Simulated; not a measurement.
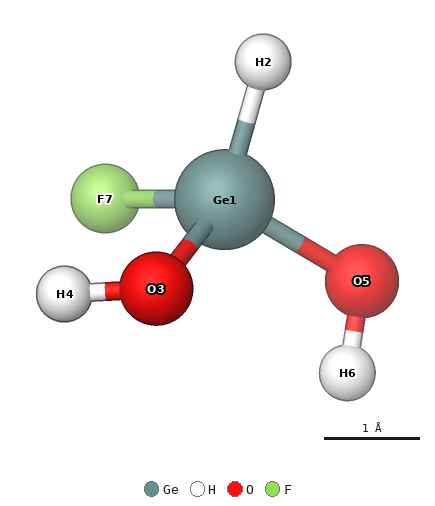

The starting structure (ball-and-stick view, seen at a tilt; atoms are numbered from 1 in the order of the input). Sticks mark near contacts. Bond lengths as drawn: F–Ge 1.77 Å, Ge–H 1.54 Å, Ge–O 1.78 to 1.79 Å and H–O 0.98 Å.

## Molecular dynamics, with input and output: GeH3O2F (part 1 of 2)

- system: GeH3O2F
- method: RKS revPBE-D4/def2-SVP

It belongs to a series of runs on one base structure; here: dynamics from the start. Figures and captions count atoms from 1; the log counts them from 0 in places.

## The input
```yaml
crystal:
  periodic: [false, false, false]
  atoms:
    - { symbol: Ge, position_ang: [-0.078345, -0.051785, 0.19245] }
    - { symbol: H, position_ang: [-0.008684, -0.024229, 1.72903] }
    - { symbol: O, position_ang: [1.479789, 0.096699, -0.677589] }
    - { symbol: H, position_ang: [1.755521, -0.78011, -1.008309] }
    - { symbol: O, position_ang: [-1.145904, 1.272693, -0.328532] }
    - { symbol: H, position_ang: [-1.041193, 1.434124, -1.286278] }
    - { symbol: F, position_ang: [-0.723085, -1.612492, -0.326872] }
basis:
  gaussian: { orbitals: def2-SVP }
hamiltonian:
  xc: revpbe
  dispersion: d4
md:
  timestep: 0.5
  n_steps: 166
  ensemble: nve
  temperature: 50.0
  initial_velocities: maxwell_boltzmann
  seed: 94777
```

Run on 2 threads of AMD EPYC (Zen 3), 189 GiB of memory available, shared host.

Launch command:
```bash
dft run input.yaml --threads 2 --pin off --max-ram 3072MiB --backend cpu --events-out ev --progress --plain --runs-dir out
```

## Output
```
Engine: dft, x86_64-unknown-linux-gnu
Functional definition: revPBE
  parameter kappa = 1.245
  parameter beta = 0.06672455060314922
  exchange = pbe_x(kappa = kappa, mu = beta*pi^2/3)
  correlation = pbe_c(beta = beta)
959 factors; their error is unknown
mean field evaluation 1: about -63350.1696 eV, gradient 8.1e1 eV
mean field evaluation 2: about -63298.2770 eV, gradient 1.8e2 eV
mean field evaluation 4: about -63360.6457 eV, gradient 1.7e1 eV
mean field evaluation 8: about -63361.1269 eV, gradient 2.3e-1 eV
mean field evaluation 16: about -63361.0733 eV, gradient 2.6e-5 eV
mean field -63361.07333893 eV, -2328.4764975275 hartree, gradient 2.6e-5 eV, S^2 0.000000; 0 other end points of the search recorded, 0 dependent functions left out
the calculation of the forces begins
reference -63361.07337520 eV, -2328.4764988605 hartree; 30, 30 occupied and 59, 59 virtual orbitals, 959 factors
md step     0: t =     0.00 fs  T =    50.0 K  F+E_penalty+E_count = -63361.40720994 eV  E_kin = 0.032315 eV  conserved = -63361.37489495 eV  (26 SCF iters)
these checks for a lower state are left out or cut short: starts, cluster_reference, orbital_swaps, neighbouring_geometries, increment
959 factors; their error is unknown
mean field -63361.07253876 eV, -2328.4764681220 hartree, gradient 7.0e-5 eV, S^2 0.000000; 0 other end points of the search recorded, 0 dependent functions left out
the calculation of the forces begins
reference -63361.07257499 eV, -2328.4764694533 hartree; 30, 30 occupied and 59, 59 virtual orbitals, 959 factors
md step     1: t =     0.50 fs  T =    48.6 K  F+E_penalty+E_count = -63361.40627044 eV  E_kin = 0.031396 eV  conserved = -63361.37487438 eV  (27 SCF iters)
[... from here on the SCF iterations and repeated set-up lines of each step are left out, up to the last step ...]
md step     2: t =     1.00 fs  T =    44.9 K  F+E_penalty+E_count = -63361.40383577 eV  E_kin = 0.029023 eV  conserved = -63361.37481316 eV  (27 SCF iters)
md step     3: t =     1.50 fs  T =    40.4 K  F+E_penalty+E_count = -63361.40086764 eV  E_kin = 0.026128 eV  conserved = -63361.37473956 eV  (27 SCF iters)
md step     4: t =     2.00 fs  T =    36.8 K  F+E_penalty+E_count = -63361.39850597 eV  E_kin = 0.023815 eV  conserved = -63361.37469138 eV  (27 SCF iters)
md step     5: t =     2.50 fs  T =    35.3 K  F+E_penalty+E_count = -63361.39748957 eV  E_kin = 0.022795 eV  conserved = -63361.37469424 eV  (23 SCF iters)
md step     6: t =     3.00 fs  T =    35.6 K  F+E_penalty+E_count = -63361.39777636 eV  E_kin = 0.023033 eV  conserved = -63361.37474364 eV  (27 SCF iters)
md step     7: t =     3.50 fs  T =    36.8 K  F+E_penalty+E_count = -63361.39860747 eV  E_kin = 0.023798 eV  conserved = -63361.37480937 eV  (26 SCF iters)
md step     8: t =     4.00 fs  T =    37.3 K  F+E_penalty+E_count = -63361.39896345 eV  E_kin = 0.024108 eV  conserved = -63361.37485518 eV  (27 SCF iters)
md step     9: t =     4.50 fs  T =    36.0 K  F+E_penalty+E_count = -63361.39811987 eV  E_kin = 0.023260 eV  conserved = -63361.37485944 eV  (27 SCF iters)
md step    10: t =     5.00 fs  T =    32.7 K  F+E_penalty+E_count = -63361.39598861 eV  E_kin = 0.021165 eV  conserved = -63361.37482353 eV  (27 SCF iters)
md step    11: t =     5.50 fs  T =    28.4 K  F+E_penalty+E_count = -63361.39310849 eV  E_kin = 0.018342 eV  conserved = -63361.37476662 eV  (27 SCF iters)
md step    12: t =     6.00 fs  T =    24.2 K  F+E_penalty+E_count = -63361.39035444 eV  E_kin = 0.015640 eV  conserved = -63361.37471444 eV  (23 SCF iters)
md step    13: t =     6.50 fs  T =    21.4 K  F+E_penalty+E_count = -63361.38853828 eV  E_kin = 0.013850 eV  conserved = -63361.37468810 eV  (24 SCF iters)
md step    14: t =     7.00 fs  T =    20.7 K  F+E_penalty+E_count = -63361.38807230 eV  E_kin = 0.013374 eV  conserved = -63361.37469789 eV  (23 SCF iters)
md step    15: t =     7.50 fs  T =    21.8 K  F+E_penalty+E_count = -63361.38880472 eV  E_kin = 0.014064 eV  conserved = -63361.37474034 eV  (24 SCF iters)
md step    16: t =     8.00 fs  T =    23.6 K  F+E_penalty+E_count = -63361.39007389 eV  E_kin = 0.015275 eV  conserved = -63361.37479939 eV  (27 SCF iters)
md step    17: t =     8.50 fs  T =    24.9 K  F+E_penalty+E_count = -63361.39096619 eV  E_kin = 0.016116 eV  conserved = -63361.37485030 eV  (27 SCF iters)
md step    18: t =     9.00 fs  T =    24.5 K  F+E_penalty+E_count = -63361.39070564 eV  E_kin = 0.015837 eV  conserved = -63361.37486886 eV  (27 SCF iters)
md step    19: t =     9.50 fs  T =    22.0 K  F+E_penalty+E_count = -63361.38903316 eV  E_kin = 0.014192 eV  conserved = -63361.37484121 eV  (27 SCF iters)
md step    20: t =    10.00 fs  T =    18.0 K  F+E_penalty+E_count = -63361.38640147 eV  E_kin = 0.011625 eV  conserved = -63361.37477618 eV  (27 SCF iters)
md step    21: t =    10.50 fs  T =    14.1 K  F+E_penalty+E_count = -63361.38383162 eV  E_kin = 0.009128 eV  conserved = -63361.37470393 eV  (23 SCF iters)
md step    22: t =    11.00 fs  T =    12.0 K  F+E_penalty+E_count = -63361.38244381 eV  E_kin = 0.007782 eV  conserved = -63361.37466223 eV  (23 SCF iters)
md step    23: t =    11.50 fs  T =    12.7 K  F+E_penalty+E_count = -63361.38288129 eV  E_kin = 0.008207 eV  conserved = -63361.37467387 eV  (23 SCF iters)
md step    24: t =    12.00 fs  T =    15.8 K  F+E_penalty+E_count = -63361.38496530 eV  E_kin = 0.010233 eV  conserved = -63361.37473184 eV  (23 SCF iters)
md step    25: t =    12.50 fs  T =    20.1 K  F+E_penalty+E_count = -63361.38780099 eV  E_kin = 0.012997 eV  conserved = -63361.37480416 eV  (27 SCF iters)
md step    26: t =    13.00 fs  T =    23.8 K  F+E_penalty+E_count = -63361.39026264 eV  E_kin = 0.015408 eV  conserved = -63361.37485441 eV  (27 SCF iters)
md step    27: t =    13.50 fs  T =    25.8 K  F+E_penalty+E_count = -63361.39155334 eV  E_kin = 0.016691 eV  conserved = -63361.37486200 eV  (27 SCF iters)
md step    28: t =    14.00 fs  T =    25.8 K  F+E_penalty+E_count = -63361.39153246 eV  E_kin = 0.016703 eV  conserved = -63361.37482904 eV  (27 SCF iters)
md step    29: t =    14.50 fs  T =    24.6 K  F+E_penalty+E_count = -63361.39069157 eV  E_kin = 0.015916 eV  conserved = -63361.37477536 eV  (27 SCF iters)
md step    30: t =    15.00 fs  T =    23.4 K  F+E_penalty+E_count = -63361.38985527 eV  E_kin = 0.015129 eV  conserved = -63361.37472630 eV  (27 SCF iters)
md step    31: t =    15.50 fs  T =    23.3 K  F+E_penalty+E_count = -63361.38978448 eV  E_kin = 0.015082 eV  conserved = -63361.37470268 eV  (24 SCF iters)
md step    32: t =    16.00 fs  T =    25.0 K  F+E_penalty+E_count = -63361.39084675 eV  E_kin = 0.016133 eV  conserved = -63361.37471415 eV  (24 SCF iters)
md step    33: t =    16.50 fs  T =    28.0 K  F+E_penalty+E_count = -63361.39286119 eV  E_kin = 0.018104 eV  conserved = -63361.37475685 eV  (27 SCF iters)
md step    34: t =    17.00 fs  T =    31.5 K  F+E_penalty+E_count = -63361.39516043 eV  E_kin = 0.020346 eV  conserved = -63361.37481429 eV  (27 SCF iters)
md step    35: t =    17.50 fs  T =    34.0 K  F+E_penalty+E_count = -63361.39685361 eV  E_kin = 0.021992 eV  conserved = -63361.37486149 eV  (26 SCF iters)
md step    36: t =    18.00 fs  T =    34.6 K  F+E_penalty+E_count = -63361.39721546 eV  E_kin = 0.022340 eV  conserved = -63361.37487529 eV  (26 SCF iters)
md step    37: t =    18.50 fs  T =    32.8 K  F+E_penalty+E_count = -63361.39605223 eV  E_kin = 0.021208 eV  conserved = -63361.37484392 eV  (26 SCF iters)
md step    38: t =    19.00 fs  T =    29.5 K  F+E_penalty+E_count = -63361.39386939 eV  E_kin = 0.019091 eV  conserved = -63361.37477811 eV  (27 SCF iters)
md step    39: t =    19.50 fs  T =    26.3 K  F+E_penalty+E_count = -63361.39169665 eV  E_kin = 0.016987 eV  conserved = -63361.37470977 eV  (27 SCF iters)
md step    40: t =    20.00 fs  T =    24.6 K  F+E_penalty+E_count = -63361.39059623 eV  E_kin = 0.015921 eV  conserved = -63361.37467515 eV  (24 SCF iters)
md step    41: t =    20.50 fs  T =    25.4 K  F+E_penalty+E_count = -63361.39110000 eV  E_kin = 0.016405 eV  conserved = -63361.37469462 eV  (28 SCF iters)
md step    42: t =    21.00 fs  T =    28.1 K  F+E_penalty+E_count = -63361.39290745 eV  E_kin = 0.018150 eV  conserved = -63361.37475744 eV  (27 SCF iters)
md step    43: t =    21.50 fs  T =    31.3 K  F+E_penalty+E_count = -63361.39504827 eV  E_kin = 0.020219 eV  conserved = -63361.37482944 eV  (27 SCF iters)
md step    44: t =    22.00 fs  T =    33.3 K  F+E_penalty+E_count = -63361.39640186 eV  E_kin = 0.021527 eV  conserved = -63361.37487451 eV  (27 SCF iters)
md step    45: t =    22.50 fs  T =    33.1 K  F+E_penalty+E_count = -63361.39625294 eV  E_kin = 0.021379 eV  conserved = -63361.37487404 eV  (27 SCF iters)
md step    46: t =    23.00 fs  T =    30.6 K  F+E_penalty+E_count = -63361.39458608 eV  E_kin = 0.019753 eV  conserved = -63361.37483315 eV  (27 SCF iters)
md step    47: t =    23.50 fs  T =    26.7 K  F+E_penalty+E_count = -63361.39201935 eV  E_kin = 0.017246 eV  conserved = -63361.37477336 eV  (27 SCF iters)
md step    48: t =    24.00 fs  T =    22.8 K  F+E_penalty+E_count = -63361.38947591 eV  E_kin = 0.014755 eV  conserved = -63361.37472077 eV  (23 SCF iters)
md step    49: t =    24.50 fs  T =    20.2 K  F+E_penalty+E_count = -63361.38777544 eV  E_kin = 0.013080 eV  conserved = -63361.37469578 eV  (23 SCF iters)
md step    50: t =    25.00 fs  T =    19.5 K  F+E_penalty+E_count = -63361.38730976 eV  E_kin = 0.012603 eV  conserved = -63361.37470702 eV  (24 SCF iters)
md step    51: t =    25.50 fs  T =    20.4 K  F+E_penalty+E_count = -63361.38790448 eV  E_kin = 0.013155 eV  conserved = -63361.37474926 eV  (24 SCF iters)
md step    52: t =    26.00 fs  T =    21.8 K  F+E_penalty+E_count = -63361.38890321 eV  E_kin = 0.014098 eV  conserved = -63361.37480472 eV  (27 SCF iters)
md step    53: t =    26.50 fs  T =    22.6 K  F+E_penalty+E_count = -63361.38945116 eV  E_kin = 0.014603 eV  conserved = -63361.37484820 eV  (27 SCF iters)
md step    54: t =    27.00 fs  T =    21.7 K  F+E_penalty+E_count = -63361.38889077 eV  E_kin = 0.014034 eV  conserved = -63361.37485664 eV  (27 SCF iters)
md step    55: t =    27.50 fs  T =    19.0 K  F+E_penalty+E_count = -63361.38711578 eV  E_kin = 0.012295 eV  conserved = -63361.37482097 eV  (27 SCF iters)
md step    56: t =    28.00 fs  T =    15.4 K  F+E_penalty+E_count = -63361.38469888 eV  E_kin = 0.009944 eV  conserved = -63361.37475522 eV  (27 SCF iters)
md step    57: t =    28.50 fs  T =    12.3 K  F+E_penalty+E_count = -63361.38266726 eV  E_kin = 0.007974 eV  conserved = -63361.37469280 eV  (23 SCF iters)
md step    58: t =    29.00 fs  T =    11.3 K  F+E_penalty+E_count = -63361.38198482 eV  E_kin = 0.007315 eV  conserved = -63361.37466943 eV  (19 SCF iters)
md step    59: t =    29.50 fs  T =    12.9 K  F+E_penalty+E_count = -63361.38300943 eV  E_kin = 0.008309 eV  conserved = -63361.37470033 eV  (20 SCF iters)
md step    60: t =    30.00 fs  T =    16.2 K  F+E_penalty+E_count = -63361.38526362 eV  E_kin = 0.010494 eV  conserved = -63361.37476955 eV  (23 SCF iters)
md step    61: t =    30.50 fs  T =    19.9 K  F+E_penalty+E_count = -63361.38767596 eV  E_kin = 0.012836 eV  conserved = -63361.37484034 eV  (27 SCF iters)
md step    62: t =    31.00 fs  T =    22.1 K  F+E_penalty+E_count = -63361.38913974 eV  E_kin = 0.014262 eV  conserved = -63361.37487804 eV  (27 SCF iters)
md step    63: t =    31.50 fs  T =    21.9 K  F+E_penalty+E_count = -63361.38904906 eV  E_kin = 0.014181 eV  conserved = -63361.37486804 eV  (27 SCF iters)
md step    64: t =    32.00 fs  T =    19.7 K  F+E_penalty+E_count = -63361.38753473 eV  E_kin = 0.012715 eV  conserved = -63361.37481944 eV  (27 SCF iters)
md step    65: t =    32.50 fs  T =    16.4 K  F+E_penalty+E_count = -63361.38533630 eV  E_kin = 0.010580 eV  conserved = -63361.37475598 eV  (27 SCF iters)
md step    66: t =    33.00 fs  T =    13.5 K  F+E_penalty+E_count = -63361.38343507 eV  E_kin = 0.008731 eV  conserved = -63361.37470442 eV  (23 SCF iters)
md step    67: t =    33.50 fs  T =    12.3 K  F+E_penalty+E_count = -63361.38263524 eV  E_kin = 0.007951 eV  conserved = -63361.37468414 eV  (22 SCF iters)
md step    68: t =    34.00 fs  T =    13.2 K  F+E_penalty+E_count = -63361.38325449 eV  E_kin = 0.008553 eV  conserved = -63361.37470187 eV  (23 SCF iters)
md step    69: t =    34.50 fs  T =    15.9 K  F+E_penalty+E_count = -63361.38501539 eV  E_kin = 0.010265 eV  conserved = -63361.37475033 eV  (22 SCF iters)
md step    70: t =    35.00 fs  T =    19.1 K  F+E_penalty+E_count = -63361.38716368 eV  E_kin = 0.012354 eV  conserved = -63361.37480969 eV  (27 SCF iters)
md step    71: t =    35.50 fs  T =    21.5 K  F+E_penalty+E_count = -63361.38878136 eV  E_kin = 0.013927 eV  conserved = -63361.37485417 eV  (27 SCF iters)
md step    72: t =    36.00 fs  T =    22.2 K  F+E_penalty+E_count = -63361.38919354 eV  E_kin = 0.014332 eV  conserved = -63361.37486143 eV  (27 SCF iters)
md step    73: t =    36.50 fs  T =    20.9 K  F+E_penalty+E_count = -63361.38830957 eV  E_kin = 0.013485 eV  conserved = -63361.37482476 eV  (26 SCF iters)
md step    74: t =    37.00 fs  T =    18.5 K  F+E_penalty+E_count = -63361.38671458 eV  E_kin = 0.011954 eV  conserved = -63361.37476072 eV  (26 SCF iters)
md step    75: t =    37.50 fs  T =    16.6 K  F+E_penalty+E_count = -63361.38540629 eV  E_kin = 0.010703 eV  conserved = -63361.37470359 eV  (27 SCF iters)
md step    76: t =    38.00 fs  T =    16.4 K  F+E_penalty+E_count = -63361.38526519 eV  E_kin = 0.010578 eV  conserved = -63361.37468711 eV  (23 SCF iters)
md step    77: t =    38.50 fs  T =    18.3 K  F+E_penalty+E_count = -63361.38654389 eV  E_kin = 0.011822 eV  conserved = -63361.37472239 eV  (23 SCF iters)
md step    78: t =    39.00 fs  T =    21.5 K  F+E_penalty+E_count = -63361.38869948 eV  E_kin = 0.013909 eV  conserved = -63361.37479024 eV  (27 SCF iters)
md step    79: t =    39.50 fs  T =    24.5 K  F+E_penalty+E_count = -63361.39068386 eV  E_kin = 0.015830 eV  conserved = -63361.37485372 eV  (27 SCF iters)
md step    80: t =    40.00 fs  T =    25.7 K  F+E_penalty+E_count = -63361.39150580 eV  E_kin = 0.016625 eV  conserved = -63361.37488095 eV  (27 SCF iters)
md step    81: t =    40.50 fs  T =    24.5 K  F+E_penalty+E_count = -63361.39072489 eV  E_kin = 0.015864 eV  conserved = -63361.37486112 eV  (27 SCF iters)
md step    82: t =    41.00 fs  T =    21.4 K  F+E_penalty+E_count = -63361.38862865 eV  E_kin = 0.013823 eV  conserved = -63361.37480606 eV  (27 SCF iters)
md step    83: t =    41.50 fs  T =    17.5 K  F+E_penalty+E_count = -63361.38605999 eV  E_kin = 0.011319 eV  conserved = -63361.37474078 eV  (26 SCF iters)
md step    84: t =    42.00 fs  T =    14.5 K  F+E_penalty+E_count = -63361.38403149 eV  E_kin = 0.009340 eV  conserved = -63361.37469140 eV  (23 SCF iters)
md step    85: t =    42.50 fs  T =    13.4 K  F+E_penalty+E_count = -63361.38331421 eV  E_kin = 0.008638 eV  conserved = -63361.37467593 eV  (24 SCF iters)
md step    86: t =    43.00 fs  T =    14.6 K  F+E_penalty+E_count = -63361.38415064 eV  E_kin = 0.009451 eV  conserved = -63361.37469934 eV  (27 SCF iters)
md step    87: t =    43.50 fs  T =    17.7 K  F+E_penalty+E_count = -63361.38617524 eV  E_kin = 0.011423 eV  conserved = -63361.37475243 eV  (23 SCF iters)
md step    88: t =    44.00 fs  T =    21.3 K  F+E_penalty+E_count = -63361.38856178 eV  E_kin = 0.013748 eV  conserved = -63361.37481417 eV  (26 SCF iters)
md step    89: t =    44.50 fs  T =    24.0 K  F+E_penalty+E_count = -63361.39035735 eV  E_kin = 0.015499 eV  conserved = -63361.37485808 eV  (27 SCF iters)
md step    90: t =    45.00 fs  T =    24.8 K  F+E_penalty+E_count = -63361.39089693 eV  E_kin = 0.016034 eV  conserved = -63361.37486264 eV  (27 SCF iters)
md step    91: t =    45.50 fs  T =    23.7 K  F+E_penalty+E_count = -63361.39013194 eV  E_kin = 0.015309 eV  conserved = -63361.37482300 eV  (27 SCF iters)
md step    92: t =    46.00 fs  T =    21.6 K  F+E_penalty+E_count = -63361.38869259 eV  E_kin = 0.013935 eV  conserved = -63361.37475769 eV  (26 SCF iters)
md step    93: t =    46.50 fs  T =    19.9 K  F+E_penalty+E_count = -63361.38759422 eV  E_kin = 0.012892 eV  conserved = -63361.37470192 eV  (23 SCF iters)
md step    94: t =    47.00 fs  T =    20.1 K  F+E_penalty+E_count = -63361.38769578 eV  E_kin = 0.013008 eV  conserved = -63361.37468803 eV  (23 SCF iters)
md step    95: t =    47.50 fs  T =    22.4 K  F+E_penalty+E_count = -63361.38920945 eV  E_kin = 0.014485 eV  conserved = -63361.37472461 eV  (23 SCF iters)
md step    96: t =    48.00 fs  T =    26.0 K  F+E_penalty+E_count = -63361.39157149 eV  E_kin = 0.016781 eV  conserved = -63361.37479060 eV  (27 SCF iters)
md step    97: t =    48.50 fs  T =    29.3 K  F+E_penalty+E_count = -63361.39376034 eV  E_kin = 0.018911 eV  conserved = -63361.37484944 eV  (27 SCF iters)
md step    98: t =    49.00 fs  T =    30.9 K  F+E_penalty+E_count = -63361.39485391 eV  E_kin = 0.019982 eV  conserved = -63361.37487145 eV  (27 SCF iters)
md step    99: t =    49.50 fs  T =    30.4 K  F+E_penalty+E_count = -63361.39448998 eV  E_kin = 0.019641 eV  conserved = -63361.37484853 eV  (27 SCF iters)
md step   100: t =    50.00 fs  T =    28.2 K  F+E_penalty+E_count = -63361.39300244 eV  E_kin = 0.018208 eV  conserved = -63361.37479415 eV  (27 SCF iters)
md step   101: t =    50.50 fs  T =    25.5 K  F+E_penalty+E_count = -63361.39122224 eV  E_kin = 0.016489 eV  conserved = -63361.37473361 eV  (27 SCF iters)
md step   102: t =    51.00 fs  T =    23.8 K  F+E_penalty+E_count = -63361.39008784 eV  E_kin = 0.015396 eV  conserved = -63361.37469198 eV  (23 SCF iters)
md step   103: t =    51.50 fs  T =    24.1 K  F+E_penalty+E_count = -63361.39024977 eV  E_kin = 0.015564 eV  conserved = -63361.37468540 eV  (23 SCF iters)
md step   104: t =    52.00 fs  T =    26.4 K  F+E_penalty+E_count = -63361.39181140 eV  E_kin = 0.017095 eV  conserved = -63361.37471681 eV  (23 SCF iters)
md step   105: t =    52.50 fs  T =    30.2 K  F+E_penalty+E_count = -63361.39428052 eV  E_kin = 0.019505 eV  conserved = -63361.37477515 eV  (27 SCF iters)
md step   106: t =    53.00 fs  T =    33.9 K  F+E_penalty+E_count = -63361.39674575 eV  E_kin = 0.021907 eV  conserved = -63361.37483853 eV  (27 SCF iters)
md step   107: t =    53.50 fs  T =    36.1 K  F+E_penalty+E_count = -63361.39822921 eV  E_kin = 0.023349 eV  conserved = -63361.37487983 eV  (27 SCF iters)
md step   108: t =    54.00 fs  T =    35.9 K  F+E_penalty+E_count = -63361.39810657 eV  E_kin = 0.023228 eV  conserved = -63361.37487857 eV  (27 SCF iters)
md step   109: t =    54.50 fs  T =    33.4 K  F+E_penalty+E_count = -63361.39641900 eV  E_kin = 0.021587 eV  conserved = -63361.37483224 eV  (27 SCF iters)
md step   110: t =    55.00 fs  T =    29.6 K  F+E_penalty+E_count = -63361.39390016 eV  E_kin = 0.019138 eV  conserved = -63361.37476197 eV  (27 SCF iters)
md step   111: t =    55.50 fs  T =    26.2 K  F+E_penalty+E_count = -63361.39164253 eV  E_kin = 0.016938 eV  conserved = -63361.37470445 eV  (27 SCF iters)
md step   112: t =    56.00 fs  T =    24.5 K  F+E_penalty+E_count = -63361.39053421 eV  E_kin = 0.015843 eV  conserved = -63361.37469119 eV  (23 SCF iters)
md step   113: t =    56.50 fs  T =    24.8 K  F+E_penalty+E_count = -63361.39078136 eV  E_kin = 0.016053 eV  conserved = -63361.37472812 eV  (23 SCF iters)
md step   114: t =    57.00 fs  T =    26.3 K  F+E_penalty+E_count = -63361.39181822 eV  E_kin = 0.017026 eV  conserved = -63361.37479188 eV  (27 SCF iters)
md step   115: t =    57.50 fs  T =    27.6 K  F+E_penalty+E_count = -63361.39266097 eV  E_kin = 0.017816 eV  conserved = -63361.37484541 eV  (27 SCF iters)
md step   116: t =    58.00 fs  T =    27.2 K  F+E_penalty+E_count = -63361.39247113 eV  E_kin = 0.017610 eV  conserved = -63361.37486096 eV  (27 SCF iters)
md step   117: t =    58.50 fs  T =    25.0 K  F+E_penalty+E_count = -63361.39098835 eV  E_kin = 0.016155 eV  conserved = -63361.37483309 eV  (27 SCF iters)
md step   118: t =    59.00 fs  T =    21.4 K  F+E_penalty+E_count = -63361.38862542 eV  E_kin = 0.013848 eV  conserved = -63361.37477734 eV  (27 SCF iters)
md step   119: t =    59.50 fs  T =    17.8 K  F+E_penalty+E_count = -63361.38623712 eV  E_kin = 0.011518 eV  conserved = -63361.37471954 eV  (27 SCF iters)
md step   120: t =    60.00 fs  T =    15.5 K  F+E_penalty+E_count = -63361.38472123 eV  E_kin = 0.010038 eV  conserved = -63361.37468358 eV  (22 SCF iters)
```

The revPBE-D4/def2-SVP dynamics run behind this (7 atoms in its input) took 7.2 min (wall time) on 2 threads of AMD EPYC (Zen 3). The machine was shared, and the program was a development build.
